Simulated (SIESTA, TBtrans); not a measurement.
# Green-function transport: 7 layers of MgO(001) between ordered CoFe, Fe at both faces (100) leads (relaxed at zero bias, lead layers held), part 4 of 5

A study of how the conductance of 7 layers of MgO(001) between ordered CoFe, Fe at both faces (100) leads (relaxed at zero bias, lead layers held) changes with the level of theory. The current runs along the third cell vector; the first and last atoms are layers of the leads.

SIESTA 5.4.2 and TBtrans 5.4.2; PBE, numerical atomic orbitals (DZP), PseudoDojo norm-conserving files converted to PSML; other levels are named step by step (the session's first sound run).

So far. Step 3 (One principal layer of the lead): SIESTA lists orbital radii in bohr. The longest on the lead's atoms, 6.58 bohr, is 3.48 Å, so two such orbitals overlap up to 6.96 Å; the nearest atoms of layers two apart are 10.20 Å apart. The projectors of the pseudopotentials let the Hamiltonian reach a little farther than the overlap. Step 4 (The junction at zero bias, case PBE, DZP, periodic): This run is periodic; the leads' self-energies come in only at the next step.

### Step 5. Transmission at zero bias, case PBE, DZP, periodic

This step: PBE, numerical atomic orbitals (DZP), PseudoDojo norm-conserving files converted to PSML; Hamiltonian of the periodic cell between leads' self-energies (TBtrans 5.4.2).

T(E) comes from the Green function of the saved Hamiltonian with both leads attached, energy by energy.

Contents of TBT.fdf:

```
TS.Voltage 0 eV
TBT.HS DEV.TSHS
%block TBT.k
  18 0 0 0.0
  0 18 0 0.0
  0 0 1 0.0
%endblock TBT.k
%block TBT.Contour.line
  from -1.02 eV to 1.02 eV
  delta 0.04 eV
  method mid-rule
%endblock TBT.Contour.line
TBT.T.Bulk true
TBT.DOS.Gf true
TBT.T.Eig 0
TBT.Elecs.Eta 0.0001 eV
%include DEV.fdf
```

On the command line:

```
> OMP_NUM_THREADS=1 mpirun -n 4 tbtrans TBT.fdf > periodic.tbt0.out
```

The program printed:

```text
[set-up: chosen lines alone; mixer, timer, moment and ruler lines and repeats of a warning are left out throughout]
                           *  WELCOME TO TBtrans  *
reinit: Reading from file TBT.fdf
reinit: System Label: DEV
tbt: Number of transport k-points = 164
tbt: Electronic temperature (reference)             =  300.0000 K
tbt: No applied bias
tbt:           >> Electrodes <<
tbt: >> Left
tbt:   Chemical shift                               =    0.000000 eV
tbt:   Electronic temperature                       =  300.000000 K
tbt:   Electrode self-energy imaginary Eta          =  0.1000E-03 eV
tbt: >> Right
tbt:   Chemical shift                               =    0.000000 eV
tbt:   Electronic temperature                       =  300.000000 K
tbt:   Electrode self-energy imaginary Eta          =  0.1000E-03 eV
ts:              >> TBtrans contour <<
 Left principal cell is perfect!
 Right principal cell is perfect!
Region (19): [A]-device
  [ 7 -- 25 ]
  [ 1 -- 6 ]
  [ 26 -- 31 ]
  [ 22 -- 25 ]
Region (4): [TRI] device region
tbt: [memory] sum of electrode and sparse: 11.499 MB
tbt: Estimated file size of DEV.TBT_UP.nc: 15.326 MB
[...]
Currents (ensure entire Fermi function window):
Left -> Right, V [V] / I [A]:  0.00000     V /  0.00000     A
Left -> Right, V [V] / P [W]:  0.00000     V /  0.00000     W
[...]
tbt: Estimated file size of DEV.TBT_DN.nc: 15.326 MB
[...]
Currents (ensure entire Fermi function window):
Left -> Right, V [V] / I [A]:  0.00000     V /  0.00000     A
Left -> Right, V [V] / P [W]:  0.00000     V /  0.00000     W
```

The job ended after 8.6 min (4 MPI ranks of Arm Neoverse V2, shared host; peak memory 0.3 GiB).

This step gave:

| Property | Result |
| --- | --- |
| transmission of spin up | 3.27e-5 |
| transmission of spin down | 1.02e-7 |
| open channels, spin up | 1.157 |
| open channels, spin down | 0.7736 |
| conductance | 1.64e-5 G₀ |
| conductance per area | 1.56e10 S/m² |

Each spin. Transmission against energy, zero at the Fermi level:

| energy (eV) | up | down |
| --- | --- | --- |
| -1.000 | 5.5e-7 | 9.0e-8 |
| -0.840 | 4.1e-5 | 3.9e-8 |
| -0.800 | 4.0e-5 | 4.0e-8 |
| -0.600 | 3.5e-5 | 9.6e-9 |
| -0.400 | 3.3e-5 | 3.4e-9 |
| -0.200 | 3.2e-5 | 9.2e-9 |
| 0.000 | 3.3e-5 | 1.0e-7 |
| 0.200 | 3.4e-5 | 4.6e-7 |
| 0.400 | 3.7e-5 | 7.1e-7 |
| 0.600 | 4.2e-5 | 1.6e-6 |
| 0.800 | 5.1e-5 | 4.2e-5 |
| 1.000 | 6.7e-5 | 2.0e-5 |

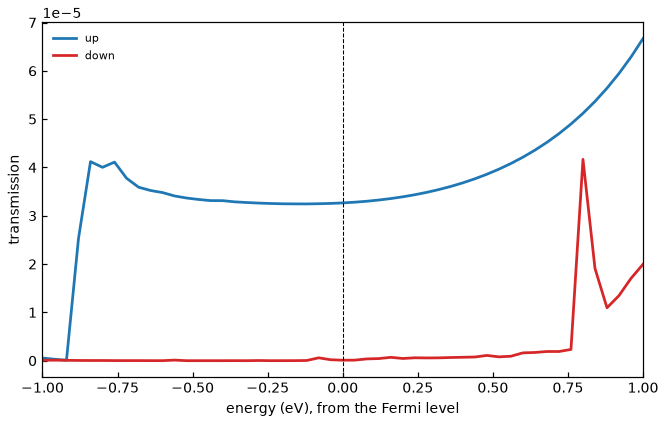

Transmission, plotted against energy.

At the mean Fermi level; k in fractions of b1, b2. Transmission by k, spin up, the first 40 of 164 rows:

```
      k1       k2    weight         t
 -0.4444        0  0.006173   9.39e-9
 -0.3889        0  0.006173  7.87e-11
 -0.3333        0  0.006173   1.51e-8
 -0.2778        0  0.006173  1.33e-11
 -0.2222        0  0.006173   8.43e-9
 -0.1667        0  0.006173   6.63e-6
 -0.1111        0  0.006173   1.69e-4
-0.05556        0  0.006173  0.001121
       0        0  0.003086  0.002116
     0.5        0  0.003086  3.70e-17
 -0.4444  0.05556  0.006173   1.51e-9
 -0.3889  0.05556  0.006173  9.21e-10
 -0.3333  0.05556  0.006173   4.40e-9
 -0.2778  0.05556  0.006173   1.40e-9
 -0.2222  0.05556  0.006173   3.05e-8
 -0.1667  0.05556  0.006173   4.62e-6
 -0.1111  0.05556  0.006173   9.39e-5
-0.05556  0.05556  0.006173   5.97e-4
       0  0.05556  0.006173  0.001121
 0.05556  0.05556  0.006173   5.97e-4
  0.1111  0.05556  0.006173   9.39e-5
  0.1667  0.05556  0.006173   4.62e-6
  0.2222  0.05556  0.006173   3.05e-8
  0.2778  0.05556  0.006173   1.40e-9
  0.3333  0.05556  0.006173   4.40e-9
  0.3889  0.05556  0.006173  9.21e-10
  0.4444  0.05556  0.006173   1.51e-9
     0.5  0.05556  0.006173   5.86e-9
 -0.4444   0.1111  0.006173   1.28e-9
 -0.3889   0.1111  0.006173   2.39e-9
 -0.3333   0.1111  0.006173   1.26e-9
 -0.2778   0.1111  0.006173   1.73e-9
 -0.2222   0.1111  0.006173   6.34e-8
 -0.1667   0.1111  0.006173   2.04e-6
 -0.1111   0.1111  0.006173   1.89e-5
-0.05556   0.1111  0.006173   9.39e-5
       0   0.1111  0.006173   1.69e-4
 0.05556   0.1111  0.006173   9.39e-5
  0.1111   0.1111  0.006173   1.89e-5
  0.1667   0.1111  0.006173   2.04e-6
```

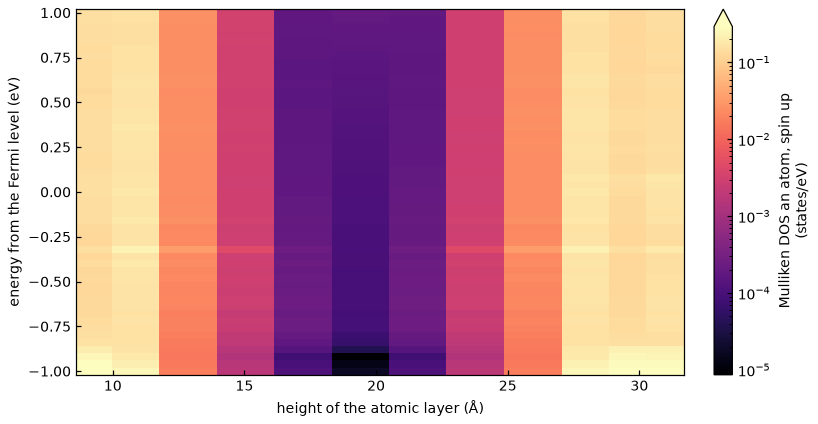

Mulliken DOS an atom, spin up over height of the atomic layer and energy from the Fermi level.

At the mean Fermi level; k in fractions of b1, b2. Transmission by k, spin down, the first 40 of 164 rows:

| k1 | k2 | weight | t |
| --- | --- | --- | --- |
| -0.4444 | 0 | 0.006173 | 9.37e-9 |
| -0.3889 | 0 | 0.006173 | 7.60e-8 |
| -0.3333 | 0 | 0.006173 | 2.12e-8 |
| -0.2778 | 0 | 0.006173 | 5.93e-14 |
| -0.2222 | 0 | 0.006173 | 2.53e-13 |
| -0.1667 | 0 | 0.006173 | 6.05e-7 |
| -0.1111 | 0 | 0.006173 | 2.68e-6 |
| -0.05556 | 0 | 0.006173 | 8.97e-7 |
| 0 | 0 | 0.003086 | 3.08e-10 |
| 0.5 | 0 | 0.003086 | 4.92e-10 |
| -0.4444 | 0.05556 | 0.006173 | 1.23e-8 |
| -0.3889 | 0.05556 | 0.006173 | 3.98e-8 |
| -0.3333 | 0.05556 | 0.006173 | 5.02e-9 |
| -0.2778 | 0.05556 | 0.006173 | 5.79e-15 |
| -0.2222 | 0.05556 | 0.006173 | 8.50e-15 |
| -0.1667 | 0.05556 | 0.006173 | 4.53e-7 |
| -0.1111 | 0.05556 | 0.006173 | 4.80e-7 |
| -0.05556 | 0.05556 | 0.006173 | 3.79e-9 |
| 0 | 0.05556 | 0.006173 | 8.97e-7 |
| 0.05556 | 0.05556 | 0.006173 | 3.79e-9 |
| 0.1111 | 0.05556 | 0.006173 | 4.80e-7 |
| 0.1667 | 0.05556 | 0.006173 | 4.53e-7 |
| 0.2222 | 0.05556 | 0.006173 | 8.50e-15 |
| 0.2778 | 0.05556 | 0.006173 | 5.79e-15 |
| 0.3333 | 0.05556 | 0.006173 | 5.02e-9 |
| 0.3889 | 0.05556 | 0.006173 | 3.98e-8 |
| 0.4444 | 0.05556 | 0.006173 | 1.23e-8 |
| 0.5 | 0.05556 | 0.006173 | 4.51e-10 |
| -0.4444 | 0.1111 | 0.006173 | 3.76e-9 |
| -0.3889 | 0.1111 | 0.006173 | 1.19e-9 |
| -0.3333 | 0.1111 | 0.006173 | 1.72e-7 |
| -0.2778 | 0.1111 | 0.006173 | 6.28e-15 |
| -0.2222 | 0.1111 | 0.006173 | 6.30e-15 |
| -0.1667 | 0.1111 | 0.006173 | 5.29e-8 |
| -0.1111 | 0.1111 | 0.006173 | 1.08e-7 |
| -0.05556 | 0.1111 | 0.006173 | 4.80e-7 |
| 0 | 0.1111 | 0.006173 | 2.68e-6 |
| 0.05556 | 0.1111 | 0.006173 | 4.80e-7 |
| 0.1111 | 0.1111 | 0.006173 | 1.08e-7 |
| 0.1667 | 0.1111 | 0.006173 | 5.29e-8 |

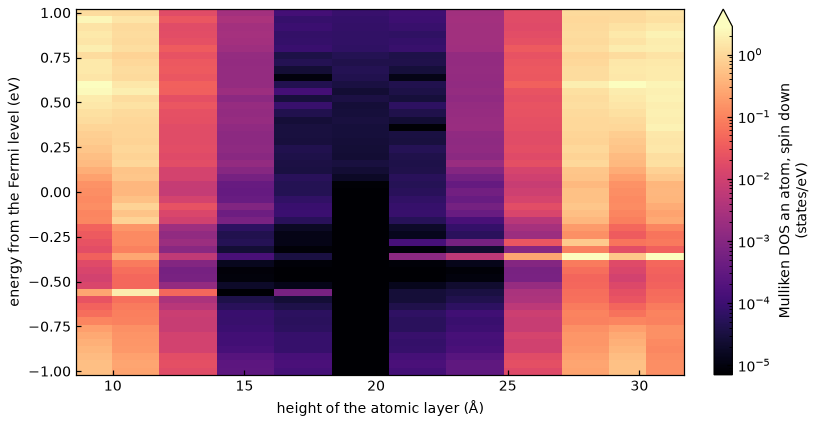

Mulliken DOS an atom, spin down over height of the atomic layer and energy from the Fermi level.

Each spin. Table of open channels of the lead by energy, zero at the Fermi level:

```
energy (eV)     up   down
     -1.000   1.20  0.986
     -0.880  0.947  0.838
     -0.760  0.916  0.838
     -0.640  0.966  0.283
     -0.520  0.978  0.173
     -0.400   1.03  0.222
     -0.280   1.11  0.213
     -0.160   1.10  0.373
     -0.040   1.13  0.595
      0.000   1.16  0.774
      0.040   1.16  0.866
      0.160   1.14   1.79
      0.280   1.19   2.08
      0.400   1.24   2.44
      0.520   1.22   2.43
      0.640   1.24   2.31
      0.760   1.23   2.00
      0.880   1.21   2.00
      1.000   1.23   1.66
```

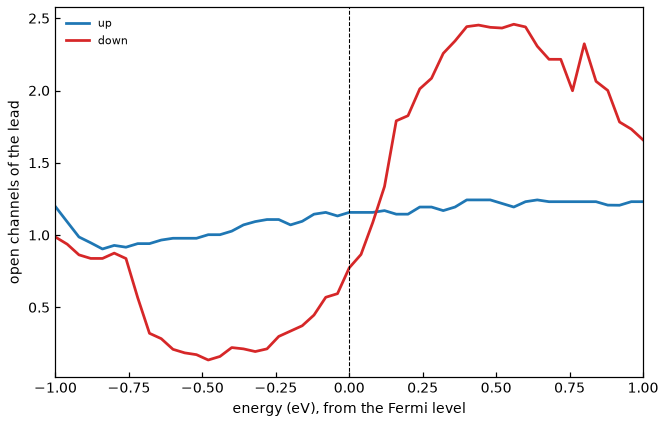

Open channels of the lead, plotted against energy.

The density of states has structure finer than the step of the table below, so its rows give means over 0.1 eV, whole bins alone (the curve runs from -1 to 1 eV). Peaks (eV: height): up -0.48: 0.864, -0.40: 0.882, -0.32: 1.08, 0.08: 0.935, 0.36: 0.885, 0.60: 0.870; down -0.56: 2.19, -0.36: 11.3, 0.60: 14.6, 0.80: 7.94.

Each spin; device region. Table of density of states by energy, zero at the Fermi level; means over each step; values in states/eV:

```csv
energy (eV),up,down
-0.9,1.10,1.42
-0.8,0.846,1.03
-0.7,0.838,0.521
-0.6,0.848,0.760
-0.5,0.845,0.468
-0.4,0.862,2.99
-0.3,0.906,2.20
-0.2,0.841,0.890
-0.1,0.891,1.80
0.0,0.904,1.69
0.1,0.895,2.59
0.2,0.858,4.15
0.3,0.869,4.92
0.4,0.880,6.14
0.5,0.845,7.60
0.6,0.854,10.6
0.7,0.829,6.73
0.8,0.825,6.94
0.9,0.823,6.94
```

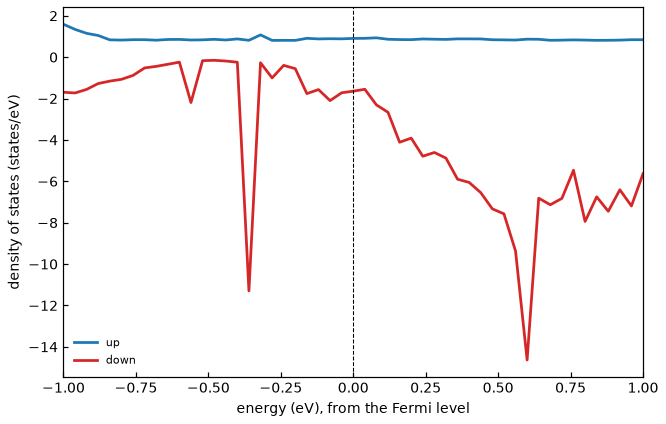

Density of states, plotted against energy. Down spins are drawn negative.

The conductance is 1.6e-5 G0. By hand: With G0 = 2e²/h = 77.48 µS, G = 1.6e-5 × 77.48 µS = 0.00127 µS, a resistance of 785 MΩ a cell. Per area that is a resistance of 64.1 Ω µm². The largest transmission for spin up lies at normal incidence, 0.0021. The largest transmission for spin down lies at k = (-0.11, 0.00), 2.7e-6.

### Step 6. Self-consistent junction, 0 V, case basis SZP

This step: PBE, numerical atomic orbitals (SZP), PseudoDojo norm-conserving files converted to PSML; periodic run of the junction (SIESTA 5.4.2).

Changed here: basis SZP. A smaller basis is cheaper as a rule and a larger one more complete; the conductance shows what that is worth. The electrode was run again at this level first.

Contents of DEV.fdf:

```
SystemLabel DEV
NumberOfAtoms 31
NumberOfSpecies 4
%block ChemicalSpeciesLabel
  1 27 Co
  2 26 Fe
  3 8 O
  4 12 Mg
%endblock ChemicalSpeciesLabel
LatticeConstant 1.0 Ang
%block LatticeVectors
  2.857000 0.000000 0.000000
  0.000000 2.857000 0.000000
  0.000000 0.000000 40.236000
%endblock LatticeVectors
AtomicCoordinatesFormat Ang
%block AtomicCoordinatesAndAtomicSpecies
  0.000000 0.000000 0.714250 1
  1.428500 1.428500 2.142750 2
  0.000000 0.000000 3.571250 1
  1.428500 1.428500 4.999750 2
  0.000000 0.000000 6.428250 1
  1.428500 1.428500 7.856750 2
  0.000000 -0.000000 9.289670 1
  1.428500 1.428500 10.628638 2
  1.428500 1.428500 12.882019 3
  -0.000000 -0.000000 12.840409 4
  -0.000000 -0.000000 15.051690 3
  1.428500 1.428500 15.065036 4
  1.428500 1.428500 17.226778 3
  0.000000 -0.000000 17.222589 4
  0.000000 0.000000 19.404281 3
  1.428500 1.428500 19.410990 4
  1.428500 1.428500 21.579338 3
  -0.000000 0.000000 21.578170 4
  0.000000 0.000000 23.757883 3
  1.428500 1.428500 23.756574 4
  1.428500 1.428500 25.922120 3
  0.000000 -0.000000 25.964352 4
  1.428500 1.428500 28.183658 2
  -0.000000 -0.000000 29.524394 1
  1.428500 1.428500 30.964111 2
  0.000000 0.000000 32.379250 1
  1.428500 1.428500 33.807750 2
  0.000000 0.000000 35.236250 1
  1.428500 1.428500 36.664750 2
  0.000000 0.000000 38.093250 1
  1.428500 1.428500 39.521750 2
%endblock AtomicCoordinatesAndAtomicSpecies
%block DM.InitSpin
  1 1.80
  2 2.60
  3 1.80
  4 2.60
  5 1.80
  6 2.60
  7 1.80
  8 2.60
  23 2.60
  24 1.80
  25 2.60
  26 1.80
  27 2.60
  28 1.80
  29 2.60
  30 1.80
  31 2.60
%endblock DM.InitSpin
XC.Functional GGA
XC.Authors PBE
PAO.BasisSize SZP
PAO.EnergyShift 0.01 Ry
PAO.SplitNorm 0.15
Mesh.Cutoff 300 Ry
ElectronicTemperature 300 K
Spin polarized
MaxSCFIterations 200
SCF.MustConverge true
SCF.DM.Tolerance 0.0001
SCF.H.Tolerance 0.001 eV
SCF.Mixer.Method Pulay
SCF.Mixer.Weight 0.05
SCF.Mixer.History 10
WriteMullikenPop 1
%block kgrid.MonkhorstPack
  10 0 0 0.0
  0 10 0 0.0
  0 0 2 0.0
%endblock kgrid.MonkhorstPack
%block TS.Elecs
  Left
  Right
%endblock TS.Elecs
%block TS.Elec.Left
  HS ELEC.TSHS
  DM-init bulk
  chemical-potential Left
  semi-inf-direction -A3
  electrode-position 1
  bulk true
  Eta 0.0001 eV
  Out-of-core false
  tbt.Out-of-core false
%endblock TS.Elec.Left
%block TS.Elec.Right
  HS ELEC.TSHS
  DM-init bulk
  chemical-potential Right
  semi-inf-direction +A3
  electrode-position end -1
  bulk true
  Eta 0.0001 eV
  Out-of-core false
  tbt.Out-of-core false
%endblock TS.Elec.Right
%block TS.ChemPots
  Left
  Right
%endblock TS.ChemPots
%block TS.ChemPot.Left
  mu V/2
  contour.eq
    begin
      C-Left
      T-Left
    end
%endblock TS.ChemPot.Left
%block TS.Contour.C-Left
  part circle
  from -120.0 eV + V/2 to -10 kT + V/2
  points 40
  method g-legendre
%endblock TS.Contour.C-Left
%block TS.Contour.T-Left
  part tail
  from prev to inf
  points 10
  method g-fermi
%endblock TS.Contour.T-Left
%block TS.ChemPot.Right
  mu -V/2
  contour.eq
    begin
      C-Right
      T-Right
    end
%endblock TS.ChemPot.Right
%block TS.Contour.C-Right
  part circle
  from -120.0 eV - V/2 to -10 kT - V/2
  points 40
  method g-legendre
%endblock TS.Contour.C-Right
%block TS.Contour.T-Right
  part tail
  from prev to inf
  points 10
  method g-fermi
%endblock TS.Contour.T-Right
TS.Elecs.Neglect.Principal true
TS.Contours.Eq.Pole 2.5 eV
%block TS.Contours.nEq
  neq
%endblock TS.Contours.nEq
%block TS.Contour.nEq.neq
  part line
  from -|V|/2 - 5 kT to |V|/2 + 5 kT
  delta 0.02 eV
  method mid-rule
%endblock TS.Contour.nEq.neq
Diag.ParallelOverK true
SaveElectrostaticPotential true
DM.UseSaveDM true
SolutionMethod diagon
TS.HS.Save true
```

On the command line:

```
> OMP_NUM_THREADS=1 mpirun -n 4 siesta DEV.fdf > szp.scf0.out
```

The program printed:

```text
[...]
initatomlists: Number of atoms, orbitals, and projectors:     31   340   453
siesta: k-grid: Number of k-points = 116
Attempting to read DM from file... Failed...
InitMesh: MESH = 30 x 30 x 432 = 388800
[...]
iscf     Eharris(eV)        E_KS(eV)     FreeEng(eV)     dDmax    Ef(eV) dHmax(eV)
[...]
scf:   36   -78454.749312   -78454.749309   -78454.775638  0.000057 -3.241236  0.002617
   scf:   37   -78454.749317   -78454.749313   -78454.775638  0.000120 -3.241157  0.001944
   scf:   38   -78454.749327   -78454.749320   -78454.775639  0.000053 -3.241085  0.001374
   scf:   39   -78454.749334   -78454.749327   -78454.775639  0.000046 -3.241031  0.000899
[...]
SCF Convergence by DM+H criterion
max |DM_out - DM_in|         :     0.0000458412
max |H_out - H_in|      (eV) :     0.0008992739
SCF cycle converged after 39 iterations
siesta:         Total =  -78454.749327
siesta:         Fermi =      -3.241031
Job completed
```

Elapsed: 5.8 min, on 4 MPI ranks; peak memory 1.1 GiB.

Numbers from this step:

| Property | Result |
| --- | --- |
| free energy | -78454.7756 eV |
| Fermi energy | -3.241 eV |
| orbitals | 340 |

Mulliken moment by element, in μB:

| element | atoms | mean | spread (r.m.s.) | least | largest |
| --- | --- | --- | --- | --- | --- |
| Co | 8 | 1.77 | 0.01 | 1.77 | 1.78 |
| Fe | 9 | 2.97 | 0.06 | 2.92 | 3.07 |
| O | 7 | 0.01 | 0.02 | 0.00 | 0.04 |
| Mg | 7 | -0.02 | 0.03 | -0.07 | 0.01 |

The atoms farthest from the mean of their element:

```csv
atom,"x, y, z (Å)",Mulliken moment (μB)
Fe23,"1.43, 1.43, 28.18",3.07
Fe8,"1.43, 1.43, 10.63",3.07
Mg22,"0.00, 0.00, 25.96",-0.07
Mg10,"0.00, 0.00, 12.84",-0.07
Fe25,"1.43, 1.43, 30.96",2.92
Fe6,"1.43, 1.43, 7.86",2.92
Fe31,"1.43, 1.43, 39.52",2.94
O9,"1.43, 1.43, 12.88",0.04
```

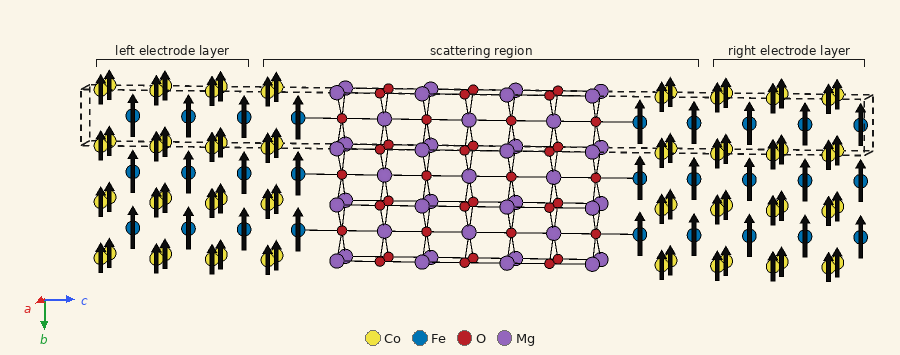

Mulliken moment as arrows, the longest 3.07 μB. Up and down stand for the sign. Arrows give size and sign along the axis of quantisation, drawn up and down the page. 1×3×1 cells are drawn. Some periodic images of atoms are drawn too.

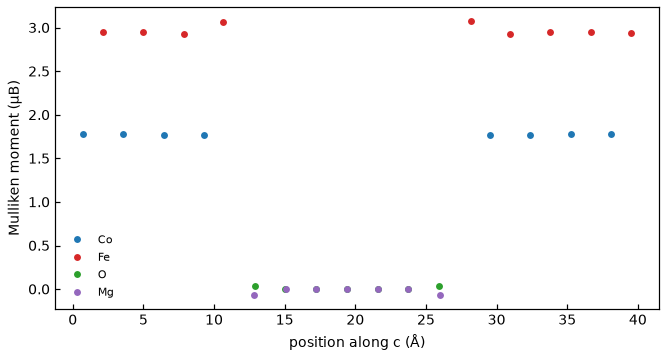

Mulliken moment along the cell.

The largest force on an atom between the electrode layers is 0.62 eV/Å.

[end of part 4 of 5]

[Logs are printed without paths, hosts, clocks, repeated set-up lines and the standing remarks that a program may print on its own settings, such as how far it seeks lower states.]

[Hosts, paths, dates, database ids (printed as entryN), source tags and the programs' standing remarks are cut or masked in the printed files.]

[The hand estimate by Mott's formula is printed only where it lies within 25 % of the full integral.]
